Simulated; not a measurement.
# A thicker film of BaCeO3 (001), CeO2 faces from two thinner ones

In a field along its normal an insulating film takes a dipole p. Written as a length, p/(ε₀AE), it should grow by 1 − 1/ε for each ångström added.

Set-up. Plane waves with PAW datasets (the program's set soft_2), PBE; perovskite films relaxed at a bulk in-plane lattice constant near the measured one, then held in weak fields of both signs with a dipole correction (A is the cell's area, E the outer field).

```tsv
run	distance between the outer atoms (Å)	p/(ε₀AE) (Å)
2 units	8.801	9.374
3 units	13.293	13.016
5 units	22.271	?
```

Q: Estimate the withheld value from the rows shown.

Two rows fix a line: slope = (13.016 − 9.374) / (13.293 − 8.801) = 0.8108, intercept 2.2381. That slope means ε = 1/(1 − 0.8108) = 5.29. At 22.271 it gives 0.8108 × 22.271 + 2.2381 = 20.295 Å, beyond the rows fitted. Rounding of the rows alone allows about ±0.005 Å there; two rows can't show whether the line holds.

The run itself gives 20.297 Å: a miss of +0.002 Å, or 0.0 % of the value. The length is met to within 1 %, though ε is more sensitive than the length: the two thickest films give ε = 5.29.

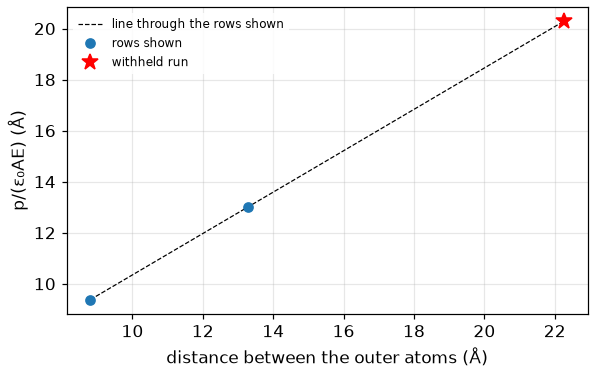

The fit and the withheld run.

Caveats: This is the electronic response alone. A unit is one step of the cut along the normal (a plane, a pair of planes or a cell), and the layers relax along it, away from their bulk spacing where the functional's lattice constant differs from the one held.

Wall times in the study that this comes from, which may hold more runs than are used here, all on 4 threads of Arm Neoverse V1, shared host:

| run | level | formula | atoms | k-mesh | cutoff | runs | wall time |
| --- | --- | --- | --- | --- | --- | --- | --- |
| relaxation of atoms | PBE | Ba2Ce3O8 | 13 | 6×6×1 | 420 eV | 3 | 76 s to 1.8 min each |
| SCF | PBE | Ba2Ce3O8 | 13 | 6×6×1 | 420 eV | 2 | 24 s each |
| relaxation of atoms | PBE | Ba3Ce4O11 | 18 | 6×6×1 | 420 eV | 1 | 3.8 min |
| SCF | PBE | Ba3Ce4O11 | 18 | 6×6×1 | 420 eV | 2 | 48 s each |
| relaxation of atoms and DOS | PBE | Ba5Ce6O17 | 28 | 6×6×1 | 420 eV | 1 | 7.7 min |
| SCF | PBE | Ba5Ce6O17 | 28 | 6×6×1 | 420 eV | 2 | 2 min each |
| relaxation of atoms | PBE | Ba5Ce6O17 | 28 | 6×6×1 | 420 eV | 2 | 7.8 to 7.9 min each |
| SCF and bands | PBE | BaCeO3 | 5 | 6×6×6 | 420 eV | 1 | 2.3 s |
| align-bands (post-processing) | PBE | Ba5Ce6O17 | 28 | – | – | 2 | 0.07 to 0.08 s each |
| SCF | HSE06 | BaCeO3 | 5 | 4×4×4 | 420 eV | 1 | 12 s |

[Logs are printed without paths, hosts, clocks, repeated set-up lines and the standing remarks that a program may print on its own settings, such as how far it seeks lower states.]
